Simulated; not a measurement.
## Slab bands of Pb(111), 15 layers

Aim: the slab bands of Pb(111), 15 layers, with their weight on the outer layers.

Program: an electronic-structure code. Level of theory: plane-wave DFT, PBE, built-in PAW, in the first sound run; inputs show where later runs differ. Results are calculated unless marked as measured.

## Step 1: Set-up

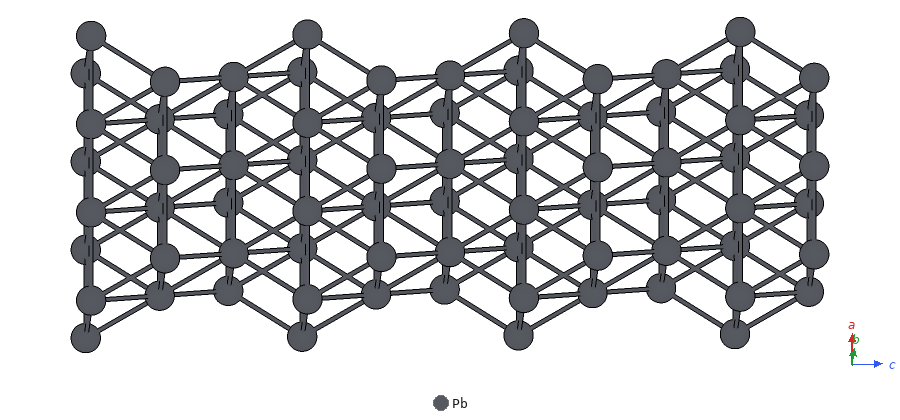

Start, viewed in part; lead dark grey. Drawn is a stretch of 29 Å of the 40 Å that the atoms span along c, seen along the normal of the ac plane, with neighbouring cells across it.

The cell holds 15 atoms: 15 Pb. Cell: a = 3.500 Å, b = 3.500 Å, c = 58.010 Å, α = 90.0°, β = 90.0°, γ = 60.0°. Vacuum lies along c.

## Step 2: Relaxation

The structure is relaxed first, because levels and dipoles at a surface follow the positions of the outer atoms.

Contents of input.yaml:

```yaml
crystal:
  lattice:
    - [3.5001785669, 0.0, 0.0]
    - [1.7500892834, 3.0312435567, 0.0]
    - [0.0, 0.0, 58.0103736548]
  atoms:
    - { symbol: Pb, position: [0.3333333333, 0.3333333333, 0.1551446652] }
    - { symbol: Pb, position: [0.6666666667, 0.6666666667, 0.204409713] }
    - { symbol: Pb, position: [0.0, 0.0, 0.2536747609] }
    - { symbol: Pb, position: [0.3333333333, 0.3333333333, 0.3029398087] }
    - { symbol: Pb, position: [0.6666666667, 0.6666666667, 0.3522048565] }
    - { symbol: Pb, position: [0.0, 0.0, 0.4014699043] }
    - { symbol: Pb, position: [0.3333333333, 0.3333333333, 0.4507349522] }
    - { symbol: Pb, position: [0.6666666667, 0.6666666667, 0.5] }
    - { symbol: Pb, position: [0.0, 0.0, 0.5492650478] }
    - { symbol: Pb, position: [0.3333333333, 0.3333333333, 0.5985300957] }
    - { symbol: Pb, position: [0.6666666667, 0.6666666667, 0.6477951435] }
    - { symbol: Pb, position: [0.0, 0.0, 0.6970601913] }
    - { symbol: Pb, position: [0.3333333333, 0.3333333333, 0.7463252391] }
    - { symbol: Pb, position: [0.6666666667, 0.6666666667, 0.795590287] }
    - { symbol: Pb, position: [0.0, 0.0, 0.8448553348] }
kpoints:
  mp_grid: { grid: [12, 12, 1] }
hamiltonian:
  xc: pbe
scf:
  occupations: { method: fermi_dirac, width: 0.1 }
  convergence: { dr2_threshold: 1.0e-08 }
efield:
  axis: 3
  dipole_correction: true
  ramp_position: 0.97
  ramp_width: 0.06
relax:
  f_tol: 0.01
  max_steps: 60
  constraints: [{ sites: [3, 4, 5, 6, 7, 8, 9, 10, 11] }]
output:
  write_potential: true
  write_density: true
  volumetric_format: npy
```

On the command line:

```console
$ dft run input.yaml --threads 4 --pin off --max-ram 12288MiB --backend cpu --events-out ev --progress --plain --runs-dir out
```

Numbers of over 12 decimals in the logs are rounded to 6 here.

Output:

```text
Engine: dft, aarch64-unknown-linux-gnu
Pseudopotentials: kind: paw
Pseudopotential: Pb, paw, valence charge 14, recommended cutoff 420 eV (normal), Pb.paw
Functional definition: PBE
  parameter kappa = 0.804
  parameter beta = 0.066725
  exchange = pbe_x(kappa = kappa, mu = beta*pi^2/3)
  correlation = pbe_c(beta = beta)
Crystal: 15 atoms, lattice volume = 615.484 Å³
Basis set: ecut = 420 eV, 12007 PW (Γ), exchange–correlation on 48×48×800 points (8 copies of the dense FFT grid, shifted against one another)
Bands: 126, of which v1, the nominal top of the filled ones, is band 105 counted from 1 (104 counted from 0)
Symmetry: 6 space group operations
k-points: 19 of 144 (time reversal used)
Non-local potential: Pb, projectors of the file, l = 0: 2, l = 1: 2, l = 2: 2, l = 3: 2
PAW form: soft (Blöchl's): semilocal exchange-correlation on the pseudo side does not see the compensation charge
PAW one-centre angular grid: Pb, 590 points (default); XC on 64 Gauss nodes
Initial density: superposition of atomic densities (neutral atoms: chi_scale 0, normalization atom), corrected by the library's trained network
Initial wavefunctions: pseudopotential atomic-orbital guess
Functional: x = pbe(κ = 0.804, μ = 0.219515), c = pbe(β = 0.066725)
SCF iter   1: F=—  HF=-178595.802697 eV  |F-HF|=—  |Δ(HF+E_count)|=         —  Δρ=1.06e-3  dr2=1.09e0  ethr=1.77e-3  p=0.000 e·Å  D=7.40e-14 V/Å  ΔV_dip=-0.00 eV  dr2_dipole=4.47e-8  V_vac-E_F(+/−)=3.76/3.76 eV  ⟨swp⟩=7.4  Hψ=10037  notcnv=0  defer=2
efield: sawtooth ramp at fractional position 0.9700 (set: `efield.ramp_position`, or a place that a band, a saddle search or an elastic batch's reference lends), width 0.0600; the density the first Hamiltonian is built on has a dipole p = 0.000 e·Å; the dipole correction subtracts the counter field D = 7.40e-14 V/Å, which shifts the + side's vacuum level by -0.00 eV against the − side's; the planar-averaged density in the ramp window peaks in size at 3.0e-5 e/Å³
preconditioner: auto → LDOS  [metal: Δε(μ)=0.016 eV  Ē_g=15.949 eV  σ=0.100 eV  W_gap=0.04  n_scr=144 (ndim 8)  ℏωp=21.7 eV  f_vac=0.248  D(μ)=8.80/eV (n_scr^D=28)  β→1.0]
SCF iter   2: F=—  HF=-178595.795654 eV  |F-HF|=—  |Δ(HF+E_count)|=   7.04e-3  Δρ=3.84e-4  dr2=1.65e-3  ethr=5.20e-4  p=0.000 e·Å  D=7.54e-7 V/Å  ΔV_dip=-0.00 eV  dr2_dipole=3.09e-8  V_vac-E_F(+/−)=3.72/3.72 eV  ⟨swp⟩=1.5  Hψ=2806  notcnv=0  defer=30
SCF iter   3: F=—  HF=-178595.794953 eV  |F-HF|=—  |Δ(HF+E_count)|=   7.01e-4  Δρ=3.16e-4  dr2=1.65e-3  ethr=7.84e-7  p=0.000 e·Å  D=3.18e-7 V/Å  ΔV_dip=-0.00 eV  dr2_dipole=7.22e-9  V_vac-E_F(+/−)=3.74/3.74 eV  ⟨swp⟩=3.2  Hψ=5086  notcnv=0  defer=30
SCF iter   4: F=—  HF=-178595.794684 eV  |F-HF|=—  |Δ(HF+E_count)|=   2.69e-4  Δρ=4.37e-5  dr2=2.50e-5  ethr=7.84e-7  p=0.000 e·Å  D=3.59e-7 V/Å  ΔV_dip=-0.00 eV  dr2_dipole=2.38e-9  V_vac-E_F(+/−)=3.74/3.74 eV  ⟨swp⟩=2.3  Hψ=4145  notcnv=0  defer=30
SCF iter   5: F=—  HF=-178595.794641 eV  |F-HF|=—  |Δ(HF+E_count)|=   4.32e-5  Δρ=1.30e-5  dr2=1.75e-6  ethr=1.19e-8  p=0.000 e·Å  D=1.83e-8 V/Å  ΔV_dip=-0.00 eV  dr2_dipole=6.79e-11  V_vac-E_F(+/−)=3.74/3.74 eV  ⟨swp⟩=2.1  Hψ=4322  notcnv=0  defer=30
SCF iter   6: F=—  HF=-178595.794557 eV  |F-HF|=—  |Δ(HF+E_count)|=   8.35e-5  Δρ=3.51e-6  dr2=1.61e-7  ethr=8.34e-10  p=-0.000 e·Å  D=-2.13e-8 V/Å  ΔV_dip=0.00 eV  dr2_dipole=2.67e-13  V_vac-E_F(+/−)=3.74/3.74 eV  ⟨swp⟩=2.0  Hψ=4379  notcnv=0  defer=31
SCF iter   7: F=—  HF=-178595.794557 eV  |F-HF|=—  |Δ(HF+E_count)|=   3.70e-8  Δρ=9.48e-7  dr2=1.45e-8  ethr=7.67e-11  p=-0.000 e·Å  D=-2.79e-9 V/Å  ΔV_dip=0.00 eV  dr2_dipole=1.32e-12  V_vac-E_F(+/−)=3.74/3.74 eV  ⟨swp⟩=2.0  Hψ=4236  notcnv=0  defer=31
SCF iter   8: F=-178595.794557 eV  HF=-178595.794557 eV  |F-HF|=3.49e-10  |Δ(HF+E_count)|=   5.97e-9  Δρ=2.98e-7  dr2=1.28e-9  ethr=4.76e-12  p=0.000 e·Å  D=1.62e-9 V/Å  ΔV_dip=-0.00 eV  dr2_dipole=1.01e-13  V_vac-E_F(+/−)=3.74/3.74 eV  ⟨swp⟩=8.8  Hψ=15841  notcnv=0
SCF 1 converged in 8 iterations: F = -178595.794557 eV  dr2 = 1.28e-9
  greatest PAW one-centre occupation: 0.979 electrons in one spin orbital (limit 2), on the Pb atom at site 0 (counted from 0), in its partial waves of l = 2
relax step   1: F+E_penalty+E_count = -178595.79455710 eV  Δ(F+E_penalty+E_count) = +0.000e0 eV  max|allowed force component| = 2.360e-1 eV/Å  Δτ_max = 0.0000 Å  (8 SCF iters, accepted)
Initial density: handed on by an earlier stage of this run
Initial wavefunctions: those handed on with the density
iter 1 solved again at ethr=4.33e-5 eV; its pass at ethr=3.10e-3 eV (dr2=9.09e-2 eV) is discarded
SCF iter   1: F=—  HF=-178595.845427 eV  |F-HF|=—  |Δ(HF+E_count)|=         —  Δρ=1.52e-3  dr2=9.15e-2  ethr=4.33e-5  p=0.000 e·Å  D=1.62e-9 V/Å  ΔV_dip=-0.00 eV  dr2_dipole=1.28e-12  V_vac-E_F(+/−)=3.74/3.74 eV  ⟨swp⟩=1.2  Hψ=9131  notcnv=0  defer=20
efield: sawtooth ramp at fractional position 0.9700 (set: `efield.ramp_position`, or a place that a band, a saddle search or an elastic batch's reference lends), width 0.0600; the density the first Hamiltonian is built on has a dipole p = 0.000 e·Å; the dipole correction subtracts the counter field D = 1.62e-9 V/Å, which shifts the + side's vacuum level by -0.00 eV against the − side's; the planar-averaged density in the ramp window peaks in size at 6.2e-7 e/Å³
preconditioner: auto → LDOS  [metal: Δε(μ)=0.008 eV  Ē_g=15.931 eV  σ=0.100 eV  W_gap=0.02  n_scr=144 (ndim 8)  ℏωp=21.7 eV  f_vac=0.243  D(μ)=8.59/eV (n_scr^D=28)  β→1.0]
SCF iter   2: F=—  HF=-178595.841495 eV  |F-HF|=—  |Δ(HF+E_count)|=   3.93e-3  Δρ=5.92e-4  dr2=1.38e-2  ethr=4.33e-5  p=0.000 e·Å  D=7.84e-8 V/Å  ΔV_dip=-0.00 eV  dr2_dipole=1.99e-12  V_vac-E_F(+/−)=3.77/3.77 eV  ⟨swp⟩=1.6  Hψ=2471  notcnv=0  defer=20
SCF iter   3: F=—  HF=-178595.841431 eV  |F-HF|=—  |Δ(HF+E_count)|=   6.34e-5  Δρ=4.49e-4  dr2=2.17e-3  ethr=6.58e-6  p=-0.000 e·Å  D=-1.42e-7 V/Å  ΔV_dip=0.00 eV  dr2_dipole=3.38e-11  V_vac-E_F(+/−)=3.75/3.75 eV  ⟨swp⟩=2.1  Hψ=4241  notcnv=0  defer=20
SCF iter   4: F=—  HF=-178595.840883 eV  |F-HF|=—  |Δ(HF+E_count)|=   5.48e-4  Δρ=6.05e-5  dr2=6.09e-5  ethr=1.03e-6  p=-0.000 e·Å  D=-3.22e-8 V/Å  ΔV_dip=0.00 eV  dr2_dipole=5.18e-12  V_vac-E_F(+/−)=3.75/3.75 eV  ⟨swp⟩=2.2  Hψ=4258  notcnv=0  defer=20
SCF iter   5: F=—  HF=-178595.840830 eV  |F-HF|=—  |Δ(HF+E_count)|=   5.24e-5  Δρ=1.54e-5  dr2=2.93e-6  ethr=2.90e-8  p=-0.000 e·Å  D=-1.79e-8 V/Å  ΔV_dip=0.00 eV  dr2_dipole=6.72e-12  V_vac-E_F(+/−)=3.75/3.75 eV  ⟨swp⟩=2.1  Hψ=4159  notcnv=0  defer=20
[...]
SCF iter   7: F=—  HF=-178595.844818 eV  |F-HF|=—  |Δ(HF+E_count)|=   3.25e-8  Δρ=1.01e-6  dr2=1.55e-7  ethr=5.02e-10  p=0.000 e·Å  D=6.14e-9 V/Å  ΔV_dip=-0.00 eV  dr2_dipole=3.12e-13  V_vac-E_F(+/−)=3.74/3.74 eV  ⟨swp⟩=1.8  Hψ=2621  notcnv=0  defer=47
SCF iter   8: F=—  HF=-178595.844818 eV  |F-HF|=—  |Δ(HF+E_count)|=  6.98e-10  Δρ=3.69e-7  dr2=3.27e-8  ethr=7.39e-11  p=0.000 e·Å  D=3.55e-9 V/Å  ΔV_dip=-0.00 eV  dr2_dipole=2.90e-12  V_vac-E_F(+/−)=3.74/3.74 eV  ⟨swp⟩=1.8  Hψ=2863  notcnv=0  defer=46
SCF iter   9: F=-178595.844818 eV  HF=-178595.844818 eV  |F-HF|=7.57e-10  |Δ(HF+E_count)|=  8.73e-11  Δρ=5.61e-8  dr2=4.75e-10  ethr=4.76e-12  p=0.000 e·Å  D=5.68e-10 V/Å  ΔV_dip=-0.00 eV  dr2_dipole=1.22e-14  V_vac-E_F(+/−)=3.74/3.74 eV  ⟨swp⟩=8.2  Hψ=15067  notcnv=0
SCF 3 converged in 9 iterations: F = -178595.844818 eV  dr2 = 4.75e-10
  greatest PAW one-centre occupation: 0.978 electrons in one spin orbital (limit 2), on the Pb atom at site 0 (counted from 0), in its partial waves of l = 2
relax step   3: F+E_penalty+E_count = -178595.84481834 eV  Δ(F+E_penalty+E_count) = -4.071e-3 eV  max|allowed force component| = 8.261e-3 eV/Å  Δτ_max = 0.0708 Å  (9 SCF iters, accepted)
SCF iter   1: F=—  HF=-178595.845052 eV  |F-HF|=—  |Δ(HF+E_count)|=         —  Δρ=1.00e-4  dr2=2.62e-4  ethr=2.16e-6  p=0.000 e·Å  D=5.68e-10 V/Å  ΔV_dip=-0.00 eV  dr2_dipole=1.61e-12  V_vac-E_F(+/−)=3.74/3.74 eV  ⟨swp⟩=4.3  Hψ=4982  notcnv=0  defer=75
efield: sawtooth ramp at fractional position 0.9700 (set: `efield.ramp_position`, or a place that a band, a saddle search or an elastic batch's reference lends), width 0.0600; the density the first Hamiltonian is built on has a dipole p = 0.000 e·Å; the dipole correction subtracts the counter field D = 5.68e-10 V/Å, which shifts the + side's vacuum level by -0.00 eV against the − side's; the planar-averaged density in the ramp window peaks in size at 7.5e-7 e/Å³
preconditioner: auto → LDOS  [metal: Δε(μ)=0.009 eV  Ē_g=15.930 eV  σ=0.100 eV  W_gap=0.02  n_scr=144 (ndim 8)  ℏωp=21.7 eV  f_vac=0.240  D(μ)=8.52/eV (n_scr^D=28)  β→1.0]
SCF iter   2: F=—  HF=-178595.845039 eV  |F-HF|=—  |Δ(HF+E_count)|=   1.33e-5  Δρ=3.35e-5  dr2=7.18e-5  ethr=1.25e-7  p=-0.000 e·Å  D=-1.01e-8 V/Å  ΔV_dip=0.00 eV  dr2_dipole=7.52e-12  V_vac-E_F(+/−)=3.74/3.74 eV  ⟨swp⟩=1.3  Hψ=2862  notcnv=0  defer=75
SCF iter   3: F=—  HF=-178595.844997 eV  |F-HF|=—  |Δ(HF+E_count)|=   4.15e-5  Δρ=1.91e-5  dr2=3.44e-6  ethr=3.42e-8  p=-0.000 e·Å  D=-7.39e-9 V/Å  ΔV_dip=0.00 eV  dr2_dipole=1.11e-11  V_vac-E_F(+/−)=3.74/3.74 eV  ⟨swp⟩=2.1  Hψ=3479  notcnv=0  defer=75
SCF iter   4: F=—  HF=-178595.844912 eV  |F-HF|=—  |Δ(HF+E_count)|=   8.54e-5  Δρ=5.79e-6  dr2=5.78e-7  ethr=1.64e-9  p=0.000 e·Å  D=1.32e-9 V/Å  ΔV_dip=-0.00 eV  dr2_dipole=1.74e-12  V_vac-E_F(+/−)=3.74/3.74 eV  ⟨swp⟩=2.2  Hψ=4280  notcnv=0  defer=75
SCF iter   5: F=—  HF=-178595.844912 eV  |F-HF|=—  |Δ(HF+E_count)|=   3.98e-8  Δρ=1.80e-6  dr2=6.58e-8  ethr=2.75e-10  p=0.000 e·Å  D=2.86e-9 V/Å  ΔV_dip=-0.00 eV  dr2_dipole=3.48e-12  V_vac-E_F(+/−)=3.74/3.74 eV  ⟨swp⟩=2.0  Hψ=3820  notcnv=0  defer=75
SCF iter   6: F=-178595.844912 eV  HF=-178595.844912 eV  |F-HF|=4.95e-10  |Δ(HF+E_count)|=   4.57e-9  Δρ=3.55e-7  dr2=1.49e-9  ethr=4.76e-12  p=-0.000 e·Å  D=-2.17e-9 V/Å  ΔV_dip=0.00 eV  dr2_dipole=4.21e-13  V_vac-E_F(+/−)=3.74/3.74 eV  ⟨swp⟩=9.0  Hψ=16616  notcnv=0
SCF 4 converged in 6 iterations: F = -178595.844912 eV  dr2 = 1.49e-9
relax step   4: F+E_penalty+E_count = -178595.84491152 eV  Δ(F+E_penalty+E_count) = -9.319e-5 eV  max|allowed force component| = 8.020e-4 eV/Å  Δτ_max = 0.0112 Å  (6 SCF iters, accepted)
NSCF: frozen V_eff on 19 k-points
the band table was solved once a step of the walk had ended and its energy, with any forces and stress, was formed, with the checks that follow a solve (10420 applications of the Hamiltonian). They found nothing against the state; the energy, forces and stress were not computed again (output.eigenvalues in the input reference)
SCF converged after 6 iterations
Free energy (F): -178595.844912 eV
Harris-Foulkes:  -178595.844912 eV  (|F-HF|=4.95e-10)
Internal energy: -178595.567327 eV  (E = F + TS)
E sigma→0 (E₀):  -178595.706119 eV
Entropy (-TS):   -0.277585 eV (-18.506 meV/atom)
Fermi energy:    7.155113 eV
Dipole field:    D = -0.000000 V/Å  (p = -0.000002 e·Å, saw-weighted, corrected)
Work function:   Φ+ = 3.7429 eV   Φ− = 3.7428 eV
Levels:          The Fermi level and band energies are counted from a zero that moves with the ramp; work functions are not
--- Per-component energies (eV) ---
  E_band       = -1353.721511
  E_kinetic    = 4332.573996
  E_local      = -252152.165436  (includes V_loc(G=0)·N_el)
  E_nonlocal   = 5242.967906
  E_hartree    = 124114.485299
  E_xc         = -3311.249141
  E_vxc        = -1986.700193  (∫ρ·V_xc dr)
  E_paw        = -156082.315042  (= ΣΔE_a)
  E_vpaw       = -5019.364548  (= ΣTr[D̂ρ^β])
  E_aug_tail   = 0.000731  (compensation charges beyond the density's cutoff)
  E_efield     = 0.000000  (sawtooth field / dipole correction)
  E_vefield    = 0.000000  (∫n·V_field dr)
  E_ewald      = 99260.134360
  E_smearing   = -0.277585  (= −TS)
  E_closure    = 0.000000  (closes the sum)
  Σ components = -178595.844912   (vs F -178595.844912, Δ=0.00e0)
--- Forces (eV/Å), atoms counted from 1 ---
  atom   1  Pb     0.00000000    -0.00000000     0.00019566
  atom   2  Pb    -0.00000000     0.00000000    -0.00080196
  atom   3  Pb     0.00000000    -0.00000000     0.00064818
  atom   4  Pb    -0.00000000    -0.00000000    -0.17241270
  atom   5  Pb    -0.00000000     0.00000000     0.01310231
  atom   6  Pb     0.00000000    -0.00000000    -0.02174786
  atom   7  Pb     0.00000000     0.00000000     0.01372669
  atom   8  Pb     0.00000000    -0.00000000     0.00000009
  atom   9  Pb     0.00000000    -0.00000000    -0.01372672
  atom  10  Pb    -0.00000000     0.00000000     0.02174781
  atom  11  Pb     0.00000000    -0.00000000    -0.01310230
  atom  12  Pb     0.00000000     0.00000000     0.17241259
  atom  13  Pb    -0.00000000     0.00000000    -0.00064798
  atom  14  Pb     0.00000000    -0.00000000     0.00080189
  atom  15  Pb    -0.00000000     0.00000000    -0.00019573
  max |Σ_I F_I| component: 3.12e-8 eV/Å
--- Band table (eV; the first three rows and the last of 19) ---
  k-point 0: bands = [... 101 lower, 10.4110, 10.9231, 11.0578, 11.8840, 11.9535, 12.7361, 12.7361, 12.8238, ... 17 higher]
  k-point 1: bands = [... 101 lower, 10.4770, 10.9715, 11.1111, 11.3952, 11.4924, 11.6157, 11.7069, 11.8056, ... 17 higher]
  k-point 2: bands = [... 101 lower, 9.3292, 9.4447, 9.5216, 9.6278, 9.8332, 9.9615, 10.1339, 10.3889, ... 17 higher]
  k-point 18: bands = [... 101 lower, 5.1131, 5.2457, 5.2457, 5.4703, 5.6596, 5.7643, 5.7643, 6.0297, ... 17 higher]
--- Relaxed structure (4 steps of the walk, 4 accepted, 0 SCFs on fresh bases) ---
  F+E_penalty+E_count = -178595.84491152 eV   max|allowed force component| = 8.020e-4 eV/Å
  atoms:
    - { symbol: Pb, position: [0.333333, 0.333333, 0.151140] }
    - { symbol: Pb, position: [0.666667, 0.666667, 0.199681] }
    - { symbol: Pb, position: [-3.5643975122620745e-18, 0, 0.251738] }
    - { symbol: Pb, position: [0.333333, 0.333333, 0.3029398087] }
    - { symbol: Pb, position: [0.666667, 0.666667, 0.3522048565] }
    - { symbol: Pb, position: [0.0, 0.0, 0.401470] }
    - { symbol: Pb, position: [0.333333, 0.333333, 0.450735] }
    - { symbol: Pb, position: [0.666667, 0.666667, 0.5] }
    - { symbol: Pb, position: [0.0, 0.0, 0.5492650478] }
    - { symbol: Pb, position: [0.333333, 0.333333, 0.5985300957] }
    - { symbol: Pb, position: [0.666667, 0.666667, 0.647795] }
    - { symbol: Pb, position: [0.0, 0.0, 0.6970601913] }
    - { symbol: Pb, position: [0.333333, 0.333333, 0.748262] }
    - { symbol: Pb, position: [0.666667, 0.666667, 0.800319] }
    - { symbol: Pb, position: [7.36914388853993e-18, 0, 0.848860] }
```

Elapsed: 3.4 min, on 4 threads of Arm Neoverse V1, shared host; peak memory 2.2 GiB.

Step by step:

| step | energy less that of the first step (eV) | largest force component (eV/Å) |
| --- | --- | --- |
| 1 | 0.0000 | 0.2360 |
| 2 | -0.0462 | 0.0567 |
| 3 | -0.0503 | 0.0083 |
| 4 | -0.0504 | 0.0008 |

The run keeps the 6 symmetry operations that it works with, so distortions that break them were not tested.

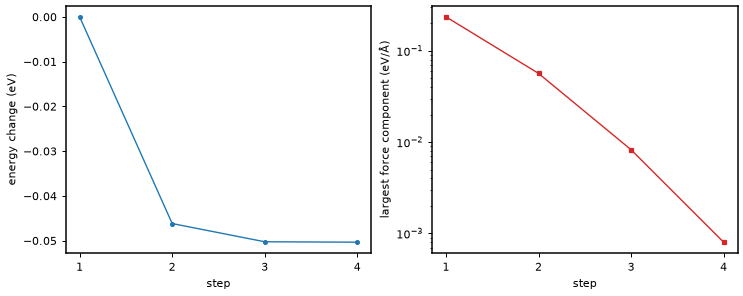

Energy and largest force along the relaxation.

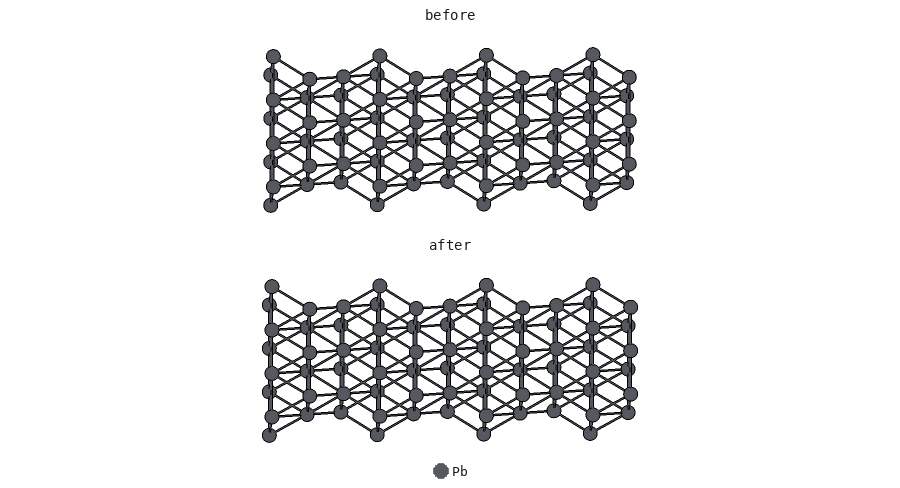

The structure before and after the relaxation, drawn at the same scale. Drawn is a stretch of 29 Å of the 40 Å that the atoms span along c, seen along the normal of the ac plane, with neighbouring cells across it.

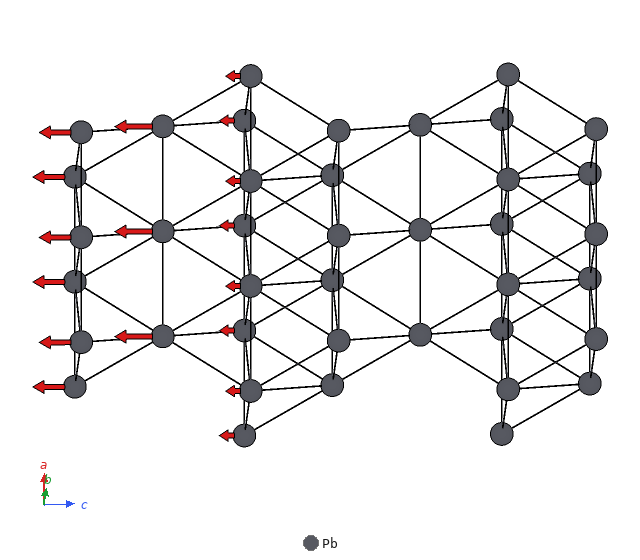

Displacements in the relaxation, exaggerated; the longest in the cell stands for 0.27 Å. Drawn is a stretch of 17 Å of the 40 Å that the atoms span along c, seen along the normal of the ac plane, with neighbouring cells across it.

The atoms that moved most (Å):

| atom | dx | dy | dz | length |
| --- | --- | --- | --- | --- |
| Pb2 | 0.000 | 0.000 | -0.274 | 0.274 |
| Pb14 | 0.000 | 0.000 | 0.274 | 0.274 |
| Pb15 | 0.000 | 0.000 | 0.232 | 0.232 |
| Pb1 | 0.000 | 0.000 | -0.232 | 0.232 |
| Pb3 | 0.000 | 0.000 | -0.112 | 0.112 |
| Pb13 | 0.000 | 0.000 | 0.112 | 0.112 |

The relaxed structure:

```cif
data_structure
_symmetry_space_group_name_H-M 'P 1'
_symmetry_Int_Tables_number 1
_cell_length_a 3.5002
_cell_length_b 3.5002
_cell_length_c 58.0104
_cell_angle_alpha 90.000
_cell_angle_beta 90.000
_cell_angle_gamma 60.000
_cell_volume 615.48
loop_
_atom_site_label
_atom_site_type_symbol
_atom_site_fract_x
_atom_site_fract_y
_atom_site_fract_z
_atom_site_occupancy
Pb1 Pb 0.33333 0.33333 0.15114 1
Pb2 Pb 0.66667 0.66667 0.19968 1
Pb3 Pb 0.00000 0.00000 0.25174 1
Pb4 Pb 0.33333 0.33333 0.30294 1
Pb5 Pb 0.66667 0.66667 0.35220 1
Pb6 Pb 0.00000 0.00000 0.40147 1
Pb7 Pb 0.33333 0.33333 0.45073 1
Pb8 Pb 0.66667 0.66667 0.50000 1
Pb9 Pb 0.00000 0.00000 0.54927 1
Pb10 Pb 0.33333 0.33333 0.59853 1
Pb11 Pb 0.66667 0.66667 0.64780 1
Pb12 Pb 0.00000 0.00000 0.69706 1
Pb13 Pb 0.33333 0.33333 0.74826 1
Pb14 Pb 0.66667 0.66667 0.80032 1
Pb15 Pb 0.00000 0.00000 0.84886 1
```

This step gave:

```yaml
energy_at_zero_smearing: -178595.7061 eV
work_function_upper_face: 3.743 eV
```

The relaxation took 4 steps and lowered the energy by 0.050 eV; the largest force on the free atoms ends at 8.0e-4 eV/Å.

The work function of the upper face is 3.74 eV.

(Continued in part 2 of 3.)

[Logs are printed without paths, hosts, clocks, repeated set-up lines and the standing remarks that a program may print on its own settings, such as how far it seeks lower states.]

[Hosts, paths, dates, database ids (printed as entryN), source tags and the programs' standing remarks are cut or masked in the printed files.]

[Maps of the electrostatic potential energy from the program leave out the sawtooth potential of an applied field or a dipole correction, so their vacuum need not be flat; planar profiles and work functions include it.]
